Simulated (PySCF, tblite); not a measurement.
# C₅H₈AlBS: geometry, infrared bands and NMR shifts

Wanted: the infrared bands and NMR shifts of C₅H₈AlBS (`C#[C][Al]([CH]=C)[S]BC`), by calculation.

The runs use tblite 0.8.0 and PySCF 2.14.0, with density-fitted response routines of our own; the level of theory stands in each step. All values are computed, except where a source is named. Atoms count from 0, in the outputs and in this text.

### Step 1. The molecule as given

16 atoms, charge 0, multiplicity 1; geometry from: force field or distance geometry start.

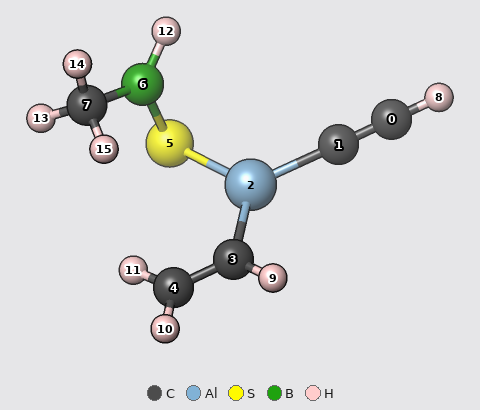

The starting geometry (carbon dark grey, aluminium light blue, sulfur yellow, boron green, hydrogen pink), atoms numbered.

### Step 2. Optimising the geometry with GFN2-xTB

What the job is given:

```
{"job": {"kind": "relax", "xc": "GFN2-xTB", "basis": "xTB"}, "charge": 0, "multiplicity": 1}
C     -2.943500     2.804200    -0.331800
C     -2.311200     1.817500    -0.124200
Al    -1.256300     0.210600     0.237500
C     -1.256400    -1.255000    -1.082800
C     -0.532600    -2.365500    -0.868800
S      0.003100     0.076100     2.101500
B      1.494100     0.841900     1.230600
C      2.569800    -0.085500     0.524700
H     -3.514300     3.676800    -0.519900
H     -1.860900    -1.164600    -1.967900
H     -0.546300    -3.162100    -1.614500
H      0.072500    -2.484600     0.017400
H      1.633600     2.012600     1.251800
H      3.003000    -0.792200     1.259000
H      3.367400     0.544600     0.089600
H      2.070500    -0.666100    -0.277900
```

Launch:

```sh
OMP_NUM_THREADS=1 python probes_run.py task.json out
```

The driver reads the jobs from task.json and runs them one after another.

Output:

```text
step      E/eV     max force
  0    -550.43412    2.437
  1    -550.39770    5.493
  2    -550.55485    0.752
  3    -550.58285    0.435
  4    -550.59505    0.521
  5    -550.59937    0.174
  6    -550.60261    0.227
  7    -550.60687    0.274
  8    -550.61041    0.205
  9    -550.61324    0.112
 10    -550.61517    0.134
 11    -550.61671    0.145
 12    -550.61808    0.100
 13    -550.61941    0.108
 14    -550.62060    0.096
 15    -550.62172    0.097
 16    -550.62282    0.089
 17    -550.62379    0.084
 18    -550.62454    0.067
 19    -550.62517    0.063
 20    -550.62593    0.089
 21    -550.62716    0.141
 22    -550.62908    0.181
 23    -550.63151    0.169
 24    -550.63424    0.136
 25    -550.63777    0.176
 26    -550.64359    0.241
 27    -550.65315    0.436
 28    -550.66487    0.523
 29    -550.67586    0.373
 30    -550.67058    0.897
 31    -550.68777    0.207
 32    -550.69075    0.249
 33    -550.69811    0.224
 34    -550.70313    0.165
 35    -550.70623    0.134
 36    -550.70863    0.109
 37    -550.71117    0.187
 38    -550.71316    0.188
 39    -550.71629    0.130
 40    -550.71928    0.122
 41    -550.72062    0.103
 42    -550.72236    0.109
 43    -550.72427    0.142
 44    -550.72716    0.189
 45    -550.73074    0.200
 46    -550.73545    0.249
 47    -550.74125    0.228
 48    -550.74818    0.231
 49    -550.75547    0.270
 50    -550.76224    0.409
 51    -550.77061    0.239
 52    -550.77888    0.203
 53    -550.78224    0.388
 54    -550.78604    0.168
 55    -550.78978    0.201
 56    -550.79634    0.157
 57    -550.79870    0.155
 58    -550.80199    0.139
 59    -550.80467    0.155
 60    -550.80883    0.208
 61    -550.81333    0.158
 62    -550.81660    0.167
 63    -550.81923    0.168
 64    -550.82172    0.222
 65    -550.82555    0.124
 66    -550.82758    0.118
 67    -550.82941    0.131
 68    -550.83124    0.144
 69    -550.83333    0.232
 70    -550.83545    0.211
 71    -550.83741    0.233
 72    -550.83954    0.139
 73    -550.84146    0.180
 74    -550.84329    0.101
 75    -550.84431    0.153
 76    -550.84503    0.049
 77    -550.84547    0.050
 78    -550.84611    0.067
 79    -550.84681    0.098
 80    -550.84779    0.118
 81    -550.84877    0.150
 82    -550.84959    0.083
 83    -550.85028    0.064
 84    -550.85097    0.079
 85    -550.85199    0.083
 86    -550.85299    0.066
 87    -550.85368    0.060
 88    -550.85418    0.059
 89    -550.85460    0.075
 90    -550.85494    0.078
 91    -550.85521    0.085
 92    -550.85542    0.034
 93    -550.85559    0.033
 94    -550.85579    0.050
 95    -550.85609    0.065
 96    -550.85649    0.079
 97    -550.85694    0.065
 98    -550.85734    0.047
 99    -550.85767    0.041
100    -550.85801    0.039
101    -550.85845    0.049
102    -550.85912    0.058
103    -550.86000    0.074
104    -550.86101    0.066
105    -550.86207    0.075
106    -550.86323    0.072
107    -550.86430    0.112
108    -550.86574    0.135
109    -550.86703    0.105
110    -550.86781    0.136
111    -550.86815    0.083
112    -550.86855    0.047
113    -550.86891    0.045
114    -550.86918    0.035
115    -550.86937    0.029
116    -550.86959    0.036
117    -550.86989    0.042
118    -550.87030    0.052
119    -550.87086    0.085
120    -550.87147    0.087
121    -550.87196    0.100
122    -550.87234    0.052
123    -550.87261    0.035
124    -550.87285    0.034
125    -550.87301    0.037
126    -550.87325    0.031
127    -550.87340    0.039
128    -550.87355    0.031
129    -550.87368    0.042
130    -550.87380    0.048
131    -550.87394    0.046
132    -550.87411    0.033
133    -550.87429    0.031
134    -550.87450    0.038
135    -550.87476    0.037
136    -550.87510    0.063
137    -550.87558    0.084
138    -550.87623    0.108
139    -550.87697    0.101
140    -550.87759    0.072
141    -550.87794    0.049
142    -550.87816    0.047
143    -550.87839    0.050
144    -550.87864    0.048
145    -550.87886    0.048
146    -550.87903    0.068
147    -550.87918    0.031
148    -550.87935    0.029
149    -550.87947    0.045
150    -550.87968    0.043
151    -550.87995    0.040
152    -550.88034    0.055
153    -550.88104    0.059
154    -550.88196    0.081
155    -550.88281    0.083
156    -550.88342    0.056
157    -550.88361    0.119
158    -550.88398    0.066
159    -550.88417    0.112
160    -550.88436    0.057
161    -550.88445    0.021
162    -550.88452    0.021
163    -550.88460    0.037
164    -550.88469    0.040
165    -550.88481    0.034
166    -550.88494    0.031
167    -550.88510    0.033
168    -550.88528    0.039
169    -550.88546    0.048
170    -550.88570    0.049
171    -550.88607    0.063
172    -550.88674    0.076
173    -550.88814    0.094
174    -550.88998    0.137
175    -550.89006    0.235
176    -550.89342    0.137
177    -550.89432    0.138
178    -550.89505    0.108
179    -550.89595    0.050
180    -550.89630    0.212
181    -550.89665    0.050
182    -550.89690    0.042
183    -550.89713    0.026
184    -550.89725    0.026
185    -550.89734    0.030
186    -550.89743    0.028
187    -550.89751    0.024
188    -550.89756    0.013
189    -550.89758    0.012
190    -550.89760    0.010
191    -550.89762    0.013
192    -550.89764    0.011
193    -550.89767    0.012
194    -550.89770    0.011
195    -550.89776    0.018
196    -550.89784    0.025
197    -550.89796    0.028
198    -550.89811    0.032
199    -550.89828    0.038
200    -550.89847    0.045
201    -550.89869    0.036
202    -550.89881    0.103
203    -550.89898    0.108
204    -550.89936    0.037
205    -550.89970    0.045
206    -550.90037    0.069
207    -550.90081    0.132
208    -550.90135    0.112
209    -550.90170    0.107
210    -550.90200    0.073
211    -550.90221    0.044
212    -550.90248    0.064
213    -550.90265    0.041
214    -550.90292    0.040
215    -550.90326    0.092
216    -550.90358    0.042
217    -550.90382    0.038
218    -550.90407    0.079
219    -550.90423    0.032
220    -550.90435    0.021
221    -550.90446    0.036
222    -550.90450    0.037
223    -550.90461    0.039
224    -550.90475    0.033
225    -550.90487    0.040
226    -550.90497    0.041
227    -550.90508    0.048
228    -550.90525    0.045
229    -550.90537    0.052
230    -550.90552    0.053
231    -550.90572    0.048
232    -550.90598    0.029
233    -550.90600    0.091
234    -550.90610    0.052
235    -550.90634    0.046
236    -550.90645    0.050
237    -550.90655    0.030
238    -550.90669    0.019
239    -550.90684    0.033
240    -550.90689    0.025
241    -550.90697    0.019
242    -550.90702    0.036
243    -550.90706    0.010
```

The steps of the relaxation: (not every step is listed) (the energy doesn't fall at every step)

| step | energy from step 0 (eV) | largest force (eV/Å) |
| --- | --- | --- |
| 0 | 0.0000 | 2.4373 |
| 1 | 0.0364 | 5.4935 |
| 2 | -0.1207 | 0.7519 |
| 3 | -0.1487 | 0.4351 |
| 4 | -0.1609 | 0.5209 |
| 5 | -0.1653 | 0.1744 |
| 6 | -0.1685 | 0.2273 |
| 7 | -0.1727 | 0.2744 |
| 8 | -0.1763 | 0.2046 |
| 31 | -0.2536 | 0.2068 |
| 54 | -0.3519 | 0.1678 |
| 77 | -0.4113 | 0.0503 |
| 100 | -0.4239 | 0.0392 |
| 123 | -0.4385 | 0.0349 |
| 146 | -0.4449 | 0.0677 |
| 169 | -0.4513 | 0.0475 |
| 192 | -0.4635 | 0.0114 |
| 215 | -0.4691 | 0.0917 |
| 238 | -0.4726 | 0.0189 |
| 239 | -0.4727 | 0.0329 |
| 240 | -0.4728 | 0.0248 |
| 241 | -0.4728 | 0.0189 |
| 242 | -0.4729 | 0.0359 |
| 243 | -0.4729 | 0.0099 |

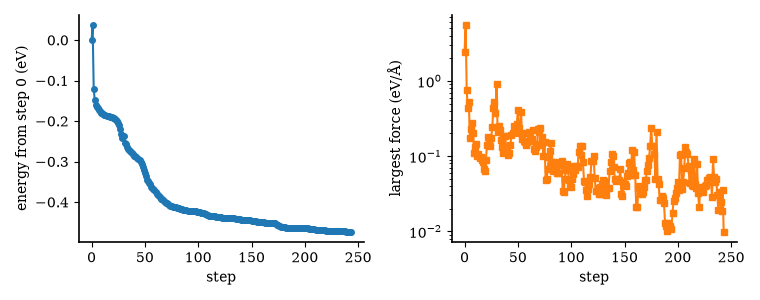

Energy and largest force along the relaxation.

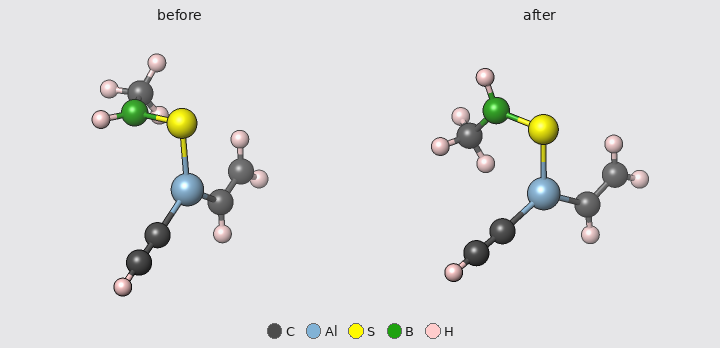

The geometry before (left) and after (right).

Distances of close pairs at the start and the end, largest changes first:

| bond | before (Å) | after (Å) | change (Å) |
| --- | --- | --- | --- |
| S5–B6 | 1.889 | 1.768 | -0.120 |
| C0–C1 | 1.190 | 1.212 | +0.022 |
| Al2–S5 | 2.254 | 2.235 | -0.019 |
| C7–H13 | 1.107 | 1.089 | -0.018 |
| C3–H9 | 1.076 | 1.091 | +0.015 |
| C7–H14 | 1.106 | 1.091 | -0.015 |
| C1–Al2 | 1.956 | 1.947 | -0.009 |
| C4–H10 | 1.091 | 1.083 | -0.008 |

The final coordinates are the input of the step that follows.

### Step 3. Vibrational analysis with GFN2-xTB

What the job is given:

```
{"job": {"kind": "ir", "xc": "GFN2-xTB", "basis": "xTB"}, "charge": 0, "multiplicity": 1}
C     -2.006964     2.805033    -0.472170
C     -1.626661     1.665052    -0.316234
Al    -0.984092    -0.138283     0.037055
C     -1.233193    -1.804174    -1.000861
C     -0.790689    -2.969938    -0.522020
S      0.082547    -0.337953     1.990874
B      1.581612     0.502883     1.574765
C      1.909150     1.033912     0.123516
H     -2.343423     3.794205    -0.622175
H     -1.743656    -1.816932    -1.964945
H     -0.912415    -3.912168    -1.042444
H     -0.280247    -3.024451     0.432704
H      2.351692     0.655941     2.444032
H      2.910214     0.751471    -0.200660
H      1.878063     2.124134     0.104865
H      1.200464     0.680211    -0.642019
```

Output:

```text
mode    cm-1     km/mol
  1      17.7      1.50
  2      50.2      0.74
  3      62.7      0.23
  4      70.7      0.50
  5      84.5      1.81
  6      98.6      0.58
  7     126.8      1.06
  8     141.8      1.19
  9     221.7     21.77
 10     227.3     32.86
 11     236.4     20.69
 12     318.4      2.55
 13     399.7     29.98
 14     406.6     24.23
 15     564.5    168.48
 16     614.8     15.15
 17     656.3    115.17
 18     685.3     49.21
 19     686.2     45.32
 20     700.2      5.21
 21     829.5     96.87
 22     878.1     13.70
 23     927.0     10.87
 24     963.9     10.76
 25     981.5     15.85
 26    1039.9     10.71
 27    1105.9    194.02
 28    1240.5     15.62
 29    1375.2     19.75
 30    1396.0      6.57
 31    1446.5      1.03
 32    1470.3      4.78
 33    1604.4      9.88
 34    2124.8     42.82
 35    2636.3    121.34
 36    2843.5    179.09
 37    2939.0     70.56
 38    2990.1     15.83
 39    3010.8      9.82
 40    3020.3     29.64
 41    3038.1     76.33
 42    3316.0      8.40
```

The strongest bands and the atoms that carry them (share of the mass-weighted mode):

| cm⁻¹ | km/mol | atoms |
| --- | --- | --- |
| 564 | 168.5 | Al2 52 %, C0 12 %, C3 11 %, C1 10 % |
| 656 | 115.2 | Al2 48 %, C3 19 % |
| 830 | 96.9 | H14 28 %, B6 22 %, H13 16 %, C7 15 % |
| 1106 | 194.0 | B6 45 %, H12 41 % |
| 2636 | 121.3 | H12 92 % |
| 2844 | 179.1 | H15 93 % |
| 2939 | 70.6 | H9 92 % |
| 3038 | 76.3 | H10 65 %, H11 25 % |

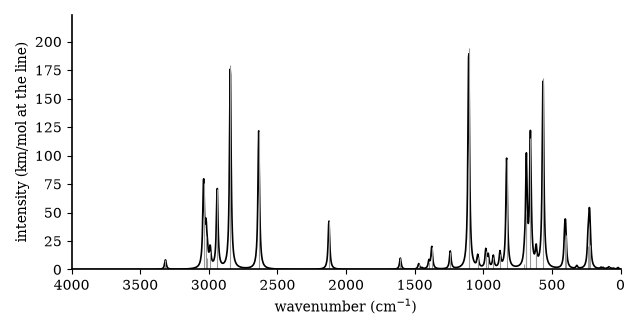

The infrared spectrum from these modes, unscaled. Lines are broadened to a width of 14 cm⁻¹ (Lorentzian).

### Step 4. NMR shieldings: PBE0/pcSseg-1

Settings changed since step 3:

```diff
@@ -1,2 +1,2 @@
-{"job": {"kind": "ir", "xc": "GFN2-xTB", "basis": "xTB"}, "charge": 0, "multiplicity": 1}
+{"job": {"kind": "nmr", "xc": "PBE0", "basis": "pcSseg-1"}, "charge": 0, "multiplicity": 1}
 C     -2.006964     2.805033    -0.472170
```

Method: GIAO PBE0/pcSseg-1 NMR shielding, non-relativistic, gas phase.

Output:

```text
coarse grid: 14728 points
cycle   1  E = -860.0852210906  dE =  6.334e-01  |g| = 5.470e-01  |ddm| = 3.756e+00
cycle   2  E = -860.0806035696  dE =  4.618e-03  |g| = 5.751e-01  |ddm| = 1.200e+00
cycle   3  E = -860.1680988772  dE = -8.750e-02  |g| = 8.691e-02  |ddm| = 5.689e-01
cycle   4  E = -860.1691958134  dE = -1.097e-03  |g| = 5.830e-02  |ddm| = 9.640e-02
cycle   5  E = -860.1700500025  dE = -8.542e-04  |g| = 1.019e-02  |ddm| = 4.645e-02
cycle   6  E = -860.1700798121  dE = -2.981e-05  |g| = 2.822e-03  |ddm| = 1.453e-02
cycle   7  E = -860.1700816321  dE = -1.820e-06  |g| = 6.859e-04  |ddm| = 3.650e-03
final grid: 133864 points
cycle   8  E = -860.2184966528  dE = -3.134e-05  |g| = 8.427e-03  |ddm| = 2.977e-02
cycle   9  E = -860.2184863855  dE =  1.027e-05  |g| = 1.030e-02  |ddm| = 1.764e-02
cycle  10  E = -860.2185155681  dE = -2.918e-05  |g| = 8.559e-04  |ddm| = 1.076e-02
cycle  11  E = -860.2185157747  dE = -2.066e-07  |g| = 3.615e-04  |ddm| = 1.302e-03
cycle  12  E = -860.2185158007  dE = -2.604e-08  |g| = 1.725e-04  |ddm| = 3.320e-04
cycle  13  E = -860.2185158082  dE = -7.530e-09  |g| = 3.435e-05  |ddm| = 1.519e-04
cycle  14  E = -860.2185158085  dE = -3.020e-10  |g| = 9.891e-06  |ddm| = 3.844e-05
converged SCF energy = -860.2185158085

GIAO shielding tensors (ppm)
atom      isotropic    diamagn.    paramagn.     s11        s22        s33       span
  0 C       78.793     261.386    -182.593     -8.705     -2.735    247.819    256.524
  1 C       89.529     254.431    -164.902    -10.885     -5.138    284.610    295.496
  2 Al     366.714     799.121    -432.406    335.992    371.011    393.140     57.149
  3 C       39.012     258.669    -219.656    -73.218     13.508    176.747    249.965
  4 C       28.289     253.709    -225.420   -106.934     24.903    166.898    273.833
  5 S      475.803    1061.559    -585.756    217.564    537.316    672.529    454.965
  6 B       26.917     194.825    -167.908    -36.802     -5.949    123.503    160.304
  7 C      158.661     256.723     -98.062    148.189    154.742    173.053     24.864
  8 H       29.623      33.087      -3.464     24.454     24.745     39.670     15.217
  9 H       24.927      29.547      -4.620     22.604     24.934     27.244      4.640
 10 H       24.381      27.281      -2.900     21.493     24.209     27.440      5.947
 11 H       24.799      32.140      -7.342     21.410     23.387     29.600      8.190
 12 H       24.430      29.278      -4.848     21.662     25.080     26.547      4.885
 13 H       29.826      30.640      -0.813     26.252     27.520     35.706      9.454
 14 H       29.899      31.110      -1.211     25.923     29.079     34.696      8.774
 15 H       31.606      36.386      -4.780     28.117     32.047     34.655      6.537
```

Run time: 32 s. Hardware: 1 thread of Arm Neoverse V1, shared host; peak memory 0.85 GiB.

Shifts follow as δ = σ(reference) − σ, with reference shieldings (ppm) from runs at the same level and on the same kind of geometry: 1H TMS 31.72, 13C TMS 186.9, 11B BF3·OEt2 100.1, 33S CS2 504, 27Al AlH4- 490.0. The references are single molecules in the gas phase. Shifts against hydride references such as AlH4− lie on their own scale. Atoms listed in one row are averaged.

| atoms | environment | σ (ppm) | δ (ppm) |
| --- | --- | --- | --- |
| C4 | terminal =CH2 carbon | 28.3 | 158.6 |
| C3 | alkene CH | 39.0 | 147.9 |
| C0 | terminal alkyne carbon | 78.8 | 108.1 |
| C1 | alkyne carbon | 89.5 | 97.4 |
| C7 | methyl carbon bonded to B | 158.7 | 28.3 |
| H10 | hydrogen on a terminal =CH2 carbon | 24.38 | 7.34 |
| H12 | hydrogen on a boron bonded to C, S | 24.43 | 7.29 |
| H11 | hydrogen on a terminal =CH2 carbon | 24.80 | 6.92 |
| H9 | hydrogen on an alkene CH | 24.93 | 6.79 |
| H8 | hydrogen on a terminal alkyne carbon | 29.62 | 2.09 |
| H13, H14, H15 | hydrogen on a methyl carbon bonded to B | 30.44 | 1.27 |
| Al2 | aluminium bonded to 2 C, S | 366.7 | 123.3 |
| S5 | sulfur bonded to Al, B | 476 | 28 |
| B6 | boron bonded to C, S, H | 26.9 | 73.2 |

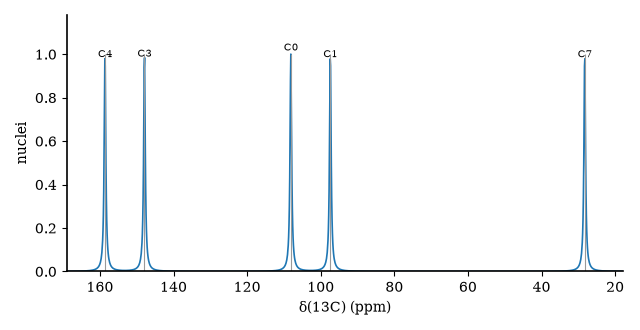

13C lines at the computed shifts, without couplings. Lines are broadened to a width of 0.52 ppm (Lorentzian).

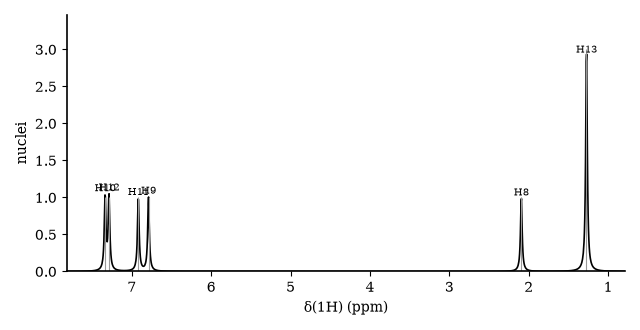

1H lines at the computed shifts, without couplings. Lines are broadened to a width of 0.02 ppm (Lorentzian).

Charges from the same density, by scheme (e):

| atoms | Mulliken | IAO | Hirshfeld | ESP fit |
| --- | --- | --- | --- | --- |
| C0 | -0.14 | -0.18 | -0.08 | -0.09 |
| C1 | -0.23 | -0.37 | -0.23 | -0.64 |
| Al2 | 0.93 | 0.90 | 0.52 | 1.22 |
| C3 | -0.52 | -0.48 | -0.20 | -0.68 |
| C4 | -0.15 | -0.24 | -0.07 | -0.13 |
| S5 | -0.43 | -0.20 | -0.16 | -0.49 |
| B6 | 0.15 | -0.02 | 0.11 | 0.37 |
| C7 | -0.53 | -0.55 | -0.18 | -0.70 |

Hirshfeld charges:

C0 -0.08; C1 -0.23; Al2 0.52; C3 -0.20; C4 -0.07; S5 -0.16; B6 0.11; C7 -0.18; H8 0.10; H9 0.04; H10 0.05; H11 0.04; H12 -0.06; H13 0.05; H14 0.06; H15 0.03

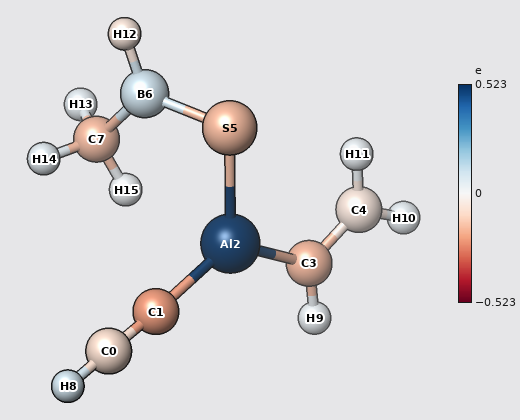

Hirshfeld charges, as colours on the atoms.

Mayer bond orders: C0–C1 2.47, C1–Al2 0.93, Al2–C3 0.88, C3–C4 1.95, Al2–S5 0.85, S5–B6 1.32, B6–C7 1.01.

### Step 5. Summary of results

```
                                                              quantity                                   value
                             strongest single infrared mode (GFN2-xTB)                   1106 cm⁻¹, 194 km/mol
                                          zero-point energy (GFN2-xTB)                           68.0 kcal/mol
                                13C shifts against TMS (PBE0/pcSseg-1)     158.6, 147.9, 108.1, 97.4, 28.3 ppm
1H shifts against TMS (PBE0/pcSseg-1, means over atoms taken as alike)  7.34, 7.29, 6.92, 6.79, 2.09, 1.27 ppm
                             27Al shifts against AlH4- (PBE0/pcSseg-1)                               123.3 ppm
                                33S shifts against CS2 (PBE0/pcSseg-1)                                  28 ppm
                           11B shifts against BF3·OEt2 (PBE0/pcSseg-1)                                73.2 ppm
```

In words: Over 243 steps the energy fell by 0.473 eV; of the close pairs, S5–B6 changed most, 1.889 to 1.768 Å. No mode is imaginary among the 42: a minimum at this level. The strongest single mode, at 1106 cm⁻¹, moves mainly B6 and H12. Unscaled tight-binding wavenumbers are off by several per cent, some by more. Its intensities can rank the bands wrongly. C4 (terminal =CH2 carbon) lies farthest downfield among carbon, at 158.6 ppm; an sp2 carbon of a C=C bond. At PBE0/pcSseg-1: The largest span, 455 ppm, is at S5, where the paramagnetic term is -586 ppm.
